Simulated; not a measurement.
# As2S: a trial structure relaxed, part 3 of 4

Aim: relax As2S from this start, MoSi2 (C11b) type (I4/mmm, No. 139), and see where it ends.

DFT PBE, scalar-relativistic, plane waves, PAW.

**4. Full relaxation (candidate A)**

The input, input.yaml:

```yaml
crystal:
  lattice:
    - [-1.91246763, 1.91246763, 5.2392448705]
    - [1.91246763, -1.91246763, 5.2392448705]
    - [1.91246763, 1.91246763, -5.2392448705]
  atoms:
    - { symbol: As, position: [0.7845399285, 0.7845399285, 0.0] }
    - { symbol: As, position: [0.2154600715, 0.2154600715, 0.0] }
    - { symbol: S, position: [0.0, 0.0, 0.0] }
basis:
  ecutwfc: 420
kpoints:
  mp_grid: { grid: [18, 18, 18] }
hamiltonian:
  xc: pbe
scf:
  occupations: { method: gaussian, width: 0.1 }
output:
  forces: true
  stress: true
  eigenvalues: true
relax:
  adjacent_minimum: "off"
  f_tol: 0.01
  max_steps: 80
  cell: { stress_tol: 0.05 }
```

Launch:

```
$ dft run input.yaml --threads 1 --pin off --max-ram 2560MiB --backend cpu --events-out ev --progress --plain --runs-dir out
```

Log:

```text
Warning: RAYON_NUM_THREADS=1 ignored (pool sized by the plan → 1); use --threads N
basis.fft_grid_basis auto: the FFT boxes are laid along the combinations [[1, 0, 1], [0, 1, 1], [0, 0, 1]] of the cell's own vectors, 3.825, 3.825 and 5.896 Å long. The dense box has 27×27×40 points. Along the cell's own vectors, as sized, it would have 40×40×40, 2.19 times as many. Of the 16 symmetry operations that the crystal satisfies within crystal.symmetry.tolerance (time reversal apart; of a slab, those that keep its plane) the dense box along the cell's own vectors carries 16, and the one as laid loses 12 of those. basis.fft_grid_basis: typed keeps the cell's own vectors: state it where this run's energies or levels are differenced outside the engine with another run's, or held beside a run that keeps those vectors.
Engine: dft, x86_64-unknown-linux-gnu
Pseudopotentials: kind: paw
Pseudopotential: As, paw, valence charge 15, recommended cutoff 420 eV (normal), As.paw
Pseudopotential: S, paw, valence charge 6, recommended cutoff 420 eV (normal), S.paw
Functional definition: PBE
  parameter kappa = 0.804
  parameter beta = 0.06672455060314922
  exchange = pbe_x(kappa = kappa, mu = beta*pi^2/3)
  correlation = pbe_c(beta = beta)
Crystal: 3 atoms, lattice volume = 76.651 Å³
Basis set: ecut = 420 eV, 1509 PW (Γ), FFT grids on a1+a3, a2+a3, a3, exchange–correlation on 54×54×80 points (8 copies of the dense FFT grid, shifted against one another)
Bands: 22, of which v1, the nominal top of the filled ones, is band 18 counted from 1 (17 counted from 0)
Symmetry: 16 space group operations
Space group: I4/mmm (ITA 139), of the structure as read, at distance tolerance 4.2e-5 Å
k-points: 480 of 5832
Non-local potential: As, projectors of the file, l = 0: 2, l = 1: 2, l = 2: 3, l = 3: 1
Non-local potential: S, projectors of the file, l = 0: 2, l = 1: 2, l = 2: 2
PAW form: soft (Blöchl's): semilocal exchange-correlation on the pseudo side does not see the compensation charge
PAW one-centre angular grid: As, 590 points (default); XC on 64 Gauss nodes
PAW one-centre angular grid: S, 110 points (default); XC on 64 Gauss nodes
Initial density: superposition of atomic densities (neutral atoms: chi_scale 0, normalization atom), corrected by the library's trained network
Initial wavefunctions: pseudopotential atomic-orbital guess
Functional: x = pbe(κ = 0.804, μ = 0.2195149727645171), c = pbe(β = 0.06672455060314922)
SCF iter   1: F=—  HF=-10613.345163 eV  |F-HF|=—  |Δ(HF+E_count)|=         —  Δρ=2.43e-3  dr2=4.15e-3  ethr=1.77e-3  ⟨swp⟩=5.2  Hψ=48070  notcnv=0
preconditioner: auto → LDOS  [metal: Δε(μ)=0.004 eV  Ē_g=8.843 eV  σ=0.100 eV  W_gap=0.02  n_scr=16 (ndim 8)  ℏωp=17.0 eV  f_vac=0.089  D(μ)=1.02/eV (n_scr^D=2)  β→1.0]
SCF iter   2: F=—  HF=-10613.345016 eV  |F-HF|=—  |Δ(HF+E_count)|=   1.47e-4  Δρ=7.24e-4  dr2=3.77e-4  ethr=1.15e-5  ⟨swp⟩=2.0  Hψ=18252  notcnv=0
SCF iter   3: F=—  HF=-10613.344971 eV  |F-HF|=—  |Δ(HF+E_count)|=   4.47e-5  Δρ=1.59e-4  dr2=2.65e-5  ethr=1.05e-6  ⟨swp⟩=2.0  Hψ=19075  notcnv=0
SCF iter   4: F=—  HF=-10613.345006 eV  |F-HF|=—  |Δ(HF+E_count)|=   3.49e-5  Δρ=3.94e-5  dr2=1.01e-6  ethr=7.36e-8  ⟨swp⟩=2.0  Hψ=19183  notcnv=0
iter 5 did not close the SCF: its close was put off for the readings that it lacked (scf_convergence_deferred on its scf_iter line)
SCF iter   5: F=-10613.345007 eV  HF=-10613.345007 eV  |F-HF|=6.53e-8  |Δ(HF+E_count)|=   7.10e-7  Δρ=1.13e-5  dr2=9.30e-8  ethr=2.81e-9  ⟨swp⟩=2.0  Hψ=19231  notcnv=0
SCF iter   6: F=-10613.345007 eV  HF=-10613.345007 eV  |F-HF|=2.94e-9  |Δ(HF+E_count)|=   1.01e-7  Δρ=3.19e-6  dr2=9.91e-9  ethr=2.58e-10  ⟨swp⟩=2.7  Hψ=40955  notcnv=0
SCF 1 converged in 6 iterations: F = -10613.345007 eV  dr2 = 9.91e-9
relax step   1: F+E_penalty+E_count = -10613.34500721 eV  Δ(F+E_penalty+E_count) = +0.000e0 eV  max|allowed force component| = 2.172e-2 eV/Å  Δτ_max = 0.0000 Å  P = -0.102 GPa  Ω = 76.651 Å³  (6 SCF iters, dr2 threshold 1.00e-7 eV, accepted)
Crystal: 3 atoms, lattice volume = 76.068 Å³
Basis set: ecut = 420 eV, 1461 PW (Γ), FFT grids on a1+a3, a2+a3, a3, exchange–correlation on 54×54×80 points (8 copies of the dense FFT grid, shifted against one another)
Initial density: handed on by an earlier stage of this run
Initial wavefunctions: those handed on with the density
iter 1 solved again at ethr=1.35e-6 eV; its pass at ethr=3.10e-3 eV (dr2=4.86e-4 eV) is discarded
SCF iter   1: F=—  HF=-10613.348651 eV  |F-HF|=—  |Δ(HF+E_count)|=         —  Δρ=8.41e-4  dr2=4.55e-4  ethr=1.35e-6  ⟨swp⟩=2.0  Hψ=58033  notcnv=0
preconditioner: auto → LDOS  [metal: Δε(μ)=0.001 eV  Ē_g=8.858 eV  σ=0.100 eV  W_gap=0.00  n_scr=16 (ndim 8)  ℏωp=17.0 eV  f_vac=0.090  D(μ)=1.13/eV (n_scr^D=2)  β→1.0]
SCF iter   2: F=—  HF=-10613.348675 eV  |F-HF|=—  |Δ(HF+E_count)|=   2.43e-5  Δρ=3.40e-4  dr2=1.10e-4  ethr=1.27e-6  ⟨swp⟩=2.0  Hψ=19232  notcnv=0
SCF iter   3: F=—  HF=-10613.348678 eV  |F-HF|=—  |Δ(HF+E_count)|=   2.44e-6  Δρ=6.87e-5  dr2=2.84e-6  ethr=3.05e-7  ⟨swp⟩=2.3  Hψ=19291  notcnv=0
SCF iter   4: F=-10613.348679 eV  HF=-10613.348679 eV  |F-HF|=7.81e-9  |Δ(HF+E_count)|=   1.10e-6  Δρ=1.30e-5  dr2=1.32e-7  ethr=8.33e-10  ⟨swp⟩=6.9  Hψ=52587  notcnv=0
SCF 2 converged in 4 iterations: F = -10613.348679 eV  dr2 = 1.32e-7
relax step   2: F+E_penalty+E_count = -10613.34867870 eV  Δ(F+E_penalty+E_count) = -3.671e-3 eV  max|allowed force component| = 4.822e-2 eV/Å  Δτ_max = 0.0166 Å  P = +0.189 GPa  Ω = 76.068 Å³  energy of the carried Pulay correction = +5.074e-5 eV  (4 SCF iters, dr2 threshold 3.00e-7 eV, accepted)
Crystal: 3 atoms, lattice volume = 76.093 Å³
Basis set: ecut = 420 eV, 1453 PW (Γ), FFT grids on a1+a3, a2+a3, a3, exchange–correlation on 54×54×80 points (8 copies of the dense FFT grid, shifted against one another)
iter 1 solved again at ethr=2.14e-6 eV; its pass at ethr=3.10e-3 eV (dr2=7.70e-4 eV) is discarded
SCF iter   1: F=—  HF=-10613.350391 eV  |F-HF|=—  |Δ(HF+E_count)|=         —  Δρ=1.03e-3  dr2=7.20e-4  ethr=2.14e-6  ⟨swp⟩=2.3  Hψ=64788  notcnv=0
preconditioner: auto → LDOS  [metal: Δε(μ)=0.007 eV  Ē_g=8.818 eV  σ=0.100 eV  W_gap=0.04  n_scr=16 (ndim 8)  ℏωp=17.0 eV  f_vac=0.091  D(μ)=1.24/eV (n_scr^D=2)  β→1.0]
SCF iter   2: F=—  HF=-10613.350360 eV  |F-HF|=—  |Δ(HF+E_count)|=   3.11e-5  Δρ=4.38e-4  dr2=1.62e-4  ethr=2.00e-6  ⟨swp⟩=2.0  Hψ=19232  notcnv=0
SCF iter   3: F=—  HF=-10613.350357 eV  |F-HF|=—  |Δ(HF+E_count)|=   2.77e-6  Δρ=8.93e-5  dr2=5.49e-6  ethr=4.50e-7  ⟨swp⟩=3.0  Hψ=19796  notcnv=0
SCF iter   4: F=—  HF=-10613.350360 eV  |F-HF|=—  |Δ(HF+E_count)|=   2.65e-6  Δρ=1.90e-5  dr2=4.66e-7  ethr=1.53e-8  ⟨swp⟩=3.0  Hψ=20232  notcnv=0
SCF iter   5: F=-10613.350360 eV  HF=-10613.350360 eV  |F-HF|=1.41e-8  |Δ(HF+E_count)|=   2.40e-7  Δρ=3.22e-6  dr2=4.84e-9  ethr=8.33e-10  ⟨swp⟩=5.7  Hψ=48638  notcnv=0
SCF 3 converged in 5 iterations: F = -10613.350360 eV  dr2 = 4.84e-9
relax step   3: F+E_penalty+E_count = -10613.35036023 eV  Δ(F+E_penalty+E_count) = -1.682e-3 eV  max|allowed force component| = 2.903e-2 eV/Å  Δτ_max = 0.0151 Å  P = -0.148 GPa  Ω = 76.093 Å³  energy of the carried Pulay correction = +4.862e-5 eV  (5 SCF iters, dr2 threshold 3.00e-7 eV, accepted)
Crystal: 3 atoms, lattice volume = 75.952 Å³
iter 1 solved again at ethr=9.16e-8 eV; its pass at ethr=3.10e-3 eV (dr2=3.30e-5 eV) is discarded
SCF iter   1: F=—  HF=-10613.350439 eV  |F-HF|=—  |Δ(HF+E_count)|=         —  Δρ=1.60e-4  dr2=3.06e-5  ethr=9.16e-8  ⟨swp⟩=2.1  Hψ=54622  notcnv=0
preconditioner: auto → LDOS  [metal: Δε(μ)=0.001 eV  Ē_g=8.832 eV  σ=0.100 eV  W_gap=0.01  n_scr=16 (ndim 8)  ℏωp=17.0 eV  f_vac=0.089  D(μ)=1.21/eV (n_scr^D=2)  β→1.0]
SCF iter   2: F=—  HF=-10613.350486 eV  |F-HF|=—  |Δ(HF+E_count)|=   4.70e-5  Δρ=4.42e-5  dr2=1.64e-6  ethr=8.49e-8  ⟨swp⟩=2.0  Hψ=14349  notcnv=0
SCF iter   3: F=—  HF=-10613.350486 eV  |F-HF|=—  |Δ(HF+E_count)|=   4.92e-7  Δρ=1.43e-5  dr2=1.83e-7  ethr=6.02e-10  ⟨swp⟩=6.5  Hψ=57560  notcnv=0
SCF iter   4: F=-10613.350486 eV  HF=-10613.350486 eV  |F-HF|=5.64e-10  |Δ(HF+E_count)|=   1.69e-7  Δρ=3.17e-6  dr2=8.35e-9  ethr=5.09e-10  ⟨swp⟩=5.0  Hψ=46065  notcnv=0
SCF 4 converged in 4 iterations: F = -10613.350486 eV  dr2 = 8.35e-9
relax step   4: F+E_penalty+E_count = -10613.35048575 eV  Δ(F+E_penalty+E_count) = -1.255e-4 eV  max|allowed force component| = 5.446e-3 eV/Å  Δτ_max = 0.0033 Å  P = +0.001 GPa  Ω = 75.952 Å³  energy of the carried Pulay correction = +6.098e-5 eV  (4 SCF iters, dr2 threshold 2.17e-7 eV, accepted)
Initial wavefunctions: pseudopotential atomic-orbital guess (no wavefunctions were taken with the density)
iter 1 solved again at ethr=1.68e-8 eV; its pass at ethr=3.10e-3 eV (dr2=6.04e-6 eV) is discarded
SCF iter   1: F=—  HF=-10613.350374 eV  |F-HF|=—  |Δ(HF+E_count)|=         —  Δρ=1.61e-5  dr2=2.60e-8  ethr=1.68e-8  ⟨swp⟩=3.0  Hψ=74280  notcnv=0
SCF iter   2: F=—  HF=-10613.350431 eV  |F-HF|=—  |Δ(HF+E_count)|=   5.73e-5  Δρ=2.91e-6  dr2=5.87e-9  ethr=7.23e-11  ⟨swp⟩=2.0  Hψ=19305  notcnv=0
SCF iter   3: F=—  HF=-10613.350431 eV  |F-HF|=—  |Δ(HF+E_count)|=   2.59e-8  Δρ=1.12e-6  dr2=6.44e-10  ethr=1.63e-11  ⟨swp⟩=2.0  Hψ=19234  notcnv=0
SCF iter   4: F=-10613.350431 eV  HF=-10613.350431 eV  |F-HF|=5.57e-10  |Δ(HF+E_count)|=   1.28e-8  Δρ=2.41e-7  dr2=2.68e-11  ethr=1.00e-12  ⟨swp⟩=4.5  Hψ=54394  notcnv=0
SCF 5 converged in 4 iterations: F = -10613.350431 eV  dr2 = 2.68e-11
relax step   5: F+E_penalty+E_count = -10613.35043145 eV  Δ(F+E_penalty+E_count) = +5.430e-5 eV  max|allowed force component| = 5.448e-3 eV/Å  Δτ_max = 0.0000 Å  P = +0.001 GPa  Ω = 75.952 Å³  stress off target by 1.44e-2 GPa  SCF on the basis re-selected at this cell (its energy is not comparable with the rows above)  (4 SCF iters)
basis re-selected at this cell: Δ(F+E_penalty+E_count) = +5.430e-5 eV, ΔP = -0.000 GPa vs the last step (what re-selecting the basis moved, of the pressure what is left beyond the Pulay correction that the steps carried, after the strain that the cell walked since its last selection, with what the two solves' SCF thresholds leave and, on support functions, any second-order correction that the steps lacked; it is no measure of the basis error at this ecutwfc). This SCF's stress stands 1.44e-2 GPa from its target on what of the cell is left free (relax.cell.stress_tol is 5.00e-2 GPa) and its largest allowed force component is 5.45e-3 eV/Å (relax.f_tol is 1.00e-2 eV/Å): within both
SCF converged after 4 iterations
Free energy (F): -10613.350431 eV
Harris-Foulkes:  -10613.350431 eV  (|F-HF|=5.57e-10)
Internal energy: -10613.344370 eV  (E = F + TS)
E sigma→0 (E₀):  -10613.347401 eV
Entropy (-TS):   -0.006061 eV (-2.020 meV/atom)
Fermi energy:    6.515815 eV
--- Per-component energies (eV) ---
  E_band       = -587.940332
  E_kinetic    = 308.617925
  E_local      = -4559.180017  (includes V_loc(G=0)·N_el)
  E_nonlocal   = -1312.684607
  E_hartree    = 2378.569900
  E_xc         = -253.742214
  E_vxc        = -243.299224  (∫ρ·V_xc dr)
  E_paw        = -4269.122794  (= ΣΔE_a)
  E_vpaw       = 461.465979  (= ΣTr[D̂ρ^β])
  E_aug_tail   = 0.000015  (compensation charges beyond the density's cutoff)
  E_ewald      = -2905.802579
  E_smearing   = -0.006061  (= −TS)
  E_closure    = -0.000000  (closes the sum)
  Σ components = -10613.350431   (vs F -10613.350431, Δ=0.00e0)
--- Forces (eV/Å), atoms counted from 1 ---
  atom   1  As     0.00000000     0.00000000    -0.00544836
  atom   2  As     0.00000000     0.00000000     0.00544836
  atom   3  S      0.00000000     0.00000000     0.00000000
  max |Σ_I F_I| component: 1.21e-17 eV/Å
--- Stress (GPa, compression-positive) ---
       -0.005656      -0.000000       0.000000
       -0.000000      -0.005656       0.000000
        0.000000       0.000000       0.014402
  P = ⅓ Tr σ = 0.0010 GPa (0.010 kbar)
--- Band table (eV; the first three rows and the last of 480) ---
  k-point 0: bands = ["-29.8148", "-29.8020", "-29.7748", "-29.7748", "-29.7728", "-29.7728", "-29.7650", "-29.7421", "-29.7034", "-29.6791", "-8.1535", "-4.5528", "-3.0817", "3.1759", "3.8756", "3.8756", "5.1926", "5.1926", "8.0847", "9.6435", "10.9223", "11.4628"]
  k-point 1: bands = ["-29.8149", "-29.8026", "-29.7751", "-29.7749", "-29.7746", "-29.7729", "-29.7612", "-29.7413", "-29.7039", "-29.6801", "-8.1168", "-4.5233", "-3.1220", "2.7215", "3.7413", "4.5055", "5.0812", "5.1351", "8.0883", "9.6516", "11.0937", "11.1797"]
  k-point 2: bands = ["-29.8150", "-29.8042", "-29.7779", "-29.7750", "-29.7741", "-29.7730", "-29.7542", "-29.7392", "-29.7052", "-29.6832", "-8.0097", "-4.4339", "-3.2406", "2.2247", "3.3928", "4.7930", "4.9762", "5.5096", "8.0377", "9.6874", "10.1517", "11.4742"]
  k-point 479: bands = ["-29.8141", "-29.8026", "-29.7748", "-29.7748", "-29.7728", "-29.7728", "-29.7650", "-29.7421", "-29.7034", "-29.6791", "-7.1354", "-7.0074", "0.1394", "1.7917", "3.3672", "3.3672", "5.4658", "6.4737", "6.4737", "9.8899", "9.8899", "10.5731"]
--- Relaxed structure (4 steps of the walk, 4 accepted, 1 SCFs on fresh bases) ---
  F+E_penalty+E_count = -10613.35043145 eV   max|allowed force component| = 5.448e-3 eV/Å   (the final SCF, on the basis selected at the relaxed cell)
  cell:  # Å, volume = 75.9516 Å³
    - [-1.883472484734614, 1.883472484734614, 5.352519612746461]
    - [1.883472484734614, -1.883472484734614, 5.352519612746461]
    - [1.883472484734614, 1.883472484734614, -5.352519612746461]
  atoms:
    - { symbol: As, position: [0.7878826917250974, 0.7878826917250974, 2.7145716351095243e-35] }
    - { symbol: As, position: [0.21211730827490263, 0.21211730827490263, 1.9611478778651622e-35] }
    - { symbol: S, position: [-5.51836355191919e-20, -5.518363551919194e-20, -4.084540658429013e-35] }
```

Wall time 2.4 min (1 thread of Intel Xeon Platinum 8488C (Sapphire Rapids), shared host); peak memory 0.9 GiB.

Relaxation path:

| step | E - E(step 1) (eV/cell) | largest force component (eV/Å) | pressure (GPa) | volume (Å³) |
| --- | --- | --- | --- | --- |
| 1 | 0.0000 | 0.0217 | -0.10 | 76.65 |
| 2 | -0.0037 | 0.0482 | 0.19 | 76.07 |
| 3 | -0.0054 | 0.0290 | -0.15 | 76.09 |
| 4 | -0.0055 | 0.0054 | 0.00 | 75.95 |
| 5 | -0.0054 | 0.0054 | 0.00 | 75.95 |

Step 1 is the start. Step 5 repeats the geometry before it on a plane-wave basis chosen anew for that cell, so its energy need not be comparable with the rows above.

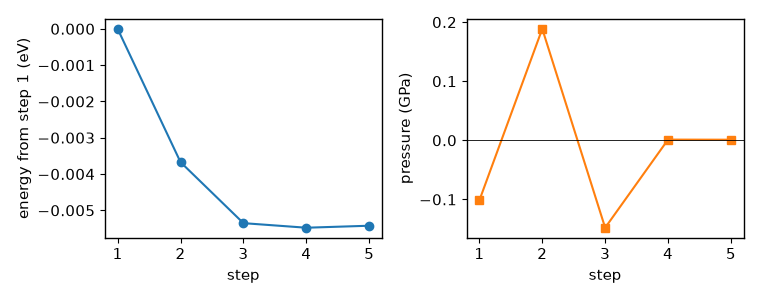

Energy and pressure along the relaxation.

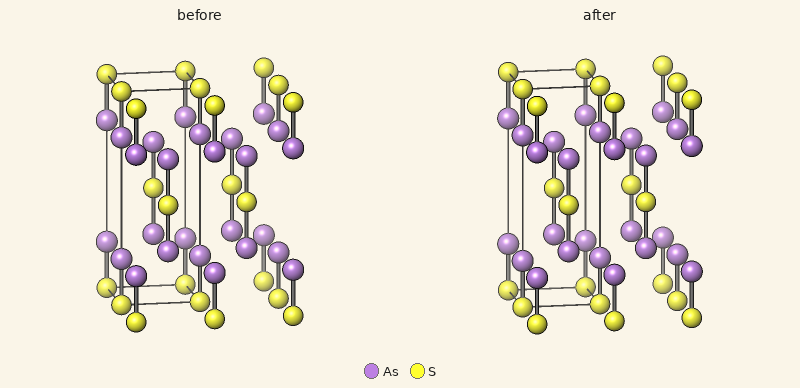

Before and after, at one scale.

Lengths and angles in the start's conventional setting:

|  | before | after | change |
| --- | --- | --- | --- |
| a (Å) | 3.825 | 3.767 | -1.5 % |
| b (Å) | 3.825 | 3.767 | -1.5 % |
| c (Å) | 10.478 | 10.705 | +2.2 % |
| volume (Å³/atom) | 25.55 | 25.32 | -0.9 % |
| shortest distance (Å) | 2.258 | 2.271 | +0.6 % |
| space group (0.01 Å) | I4/mmm | I4/mmm | same |

Forces and stress were held to the start's 16 operations: a distortion of lower symmetry was not tested.

**5. Changing settings: xc_grid 3, eigensolver.kind davidson**

input.yaml, as its differences from that of step 4:

```diff
@@ -11,2 +11,3 @@
   ecutwfc: 420
+  xc_grid: 3
 kpoints:
@@ -17,6 +18,7 @@
   occupations: { method: gaussian, width: 0.1 }
+  eigensolver: { kind: davidson }
 output:
   forces: true
+  eigenvalues: true
   stress: true
-  eigenvalues: true
 relax:
```

Launch:

```
$ dft run input.yaml --threads 1 --pin off --max-ram 2560MiB --backend cpu --events-out ev --progress --plain --runs-dir out
```

Log (excerpt; [...] marks lines left out):

```text
Warning: RAYON_NUM_THREADS=1 ignored (pool sized by the plan → 1); use --threads N
[...]
[... 4 set-up lines as earlier in the session ...]
[...]
Crystal: 3 atoms, lattice volume = 76.651 Å³
[...]
  cell:  # Å, volume = 75.9504 Å³
    - [-1.8834715198441594, 1.8834715198441594, 5.352442773048339]
    - [1.8834715198441594, -1.8834715198441594, 5.352442773048339]
    - [1.8834715198441594, 1.8834715198441594, -5.352442773048339]
  atoms:
    - { symbol: As, position: [0.7878800880782245, 0.7878800880782245, 1.890336187725478e-35] }
    - { symbol: As, position: [0.21211991192177554, 0.21211991192177554, -1.2229223843765007e-35] }
    - { symbol: S, position: [-5.518363551919192e-20, -5.518363551919192e-20, 3.6714972210597874e-36] }
```

Wall time 3.3 min (1 thread of Intel Xeon Platinum 8488C (Sapphire Rapids), shared host); peak memory 0.78 GiB.

| run | ending | energy change | pressure (GPa) | gap (eV) | force (eV/Å) | cycles | time |
| --- | --- | --- | --- | --- | --- | --- | --- |
| step 4 | converged | 0 | 0.0 | 0.00 | 0.01 | - | 2.4 min |
| variant | converged | 0.0 meV/atom | 0.0 | 0.00 | 0.01 | - | 3.3 min |

Changing the numerical grids and solver hardly moves the energy: 0.0 meV/atom.

**6. Reference for the rattle test (candidate A)**

The input, input.yaml:

```yaml
crystal:
  lattice:
    - [-3.7669449695, 0.0, 0.0]
    - [1.8834724847, 1.8834724847, -5.3525196127]
    - [0.0, -7.5338899389, 0.0]
  atoms:
    - { symbol: As, position: [0.2121173083, 0.4242346165, 0.6060586541] }
    - { symbol: As, position: [0.2121173083, 0.4242346165, 0.1060586541] }
    - { symbol: As, position: [0.7878826917, 0.5757653835, 0.8939413459] }
    - { symbol: As, position: [0.7878826917, 0.5757653835, 0.3939413459] }
    - { symbol: S, position: [0.0, 0.0, 0.5] }
    - { symbol: S, position: [0.0, 0.0, 0.0] }
basis:
  ecutwfc: 420
kpoints:
  mp_grid: { grid: [6, 6, 4] }
hamiltonian:
  xc: pbe
scf:
  occupations: { method: gaussian, width: 0.1 }
output:
  forces: true
  stress: true
  eigenvalues: true
```

Launch:

```
$ dft run input.yaml --threads 1 --pin off --max-ram 2560MiB --backend cpu --events-out ev --progress --plain --runs-dir out
```

Log (excerpt; [...] marks lines left out):

```text
Warning: RAYON_NUM_THREADS=1 ignored (pool sized by the plan → 1); use --threads N
[...]
[... 4 set-up lines as earlier in the session ...]
[...]
Crystal: 6 atoms, lattice volume = 151.903 Å³
[...]
  atom   3  As     0.00000000     0.03524225     0.00014742
  atom   4  As     0.00000000     0.03524225     0.00014742
  atom   5  S      0.00000000     0.00000000     0.00000000
  atom   6  S      0.00000000     0.00000000     0.00000000
[...]
--- Stress (GPa, compression-positive) ---
        0.110033      -0.000000      -0.000000
       -0.000000       0.146012      -0.175950
       -0.000000      -0.175949      -0.197148
  P = ⅓ Tr σ = 0.0196 GPa (0.196 kbar)
--- Band table (eV; the first three rows and the last of 47) ---
[...]
```

Wall time 14 s (1 thread of Intel Xeon Platinum 8488C (Sapphire Rapids), shared host); peak memory 0.55 GiB.

The cell is 2 times the relaxed one, so that distortions of longer period can show.

[end of part 3 of 4]
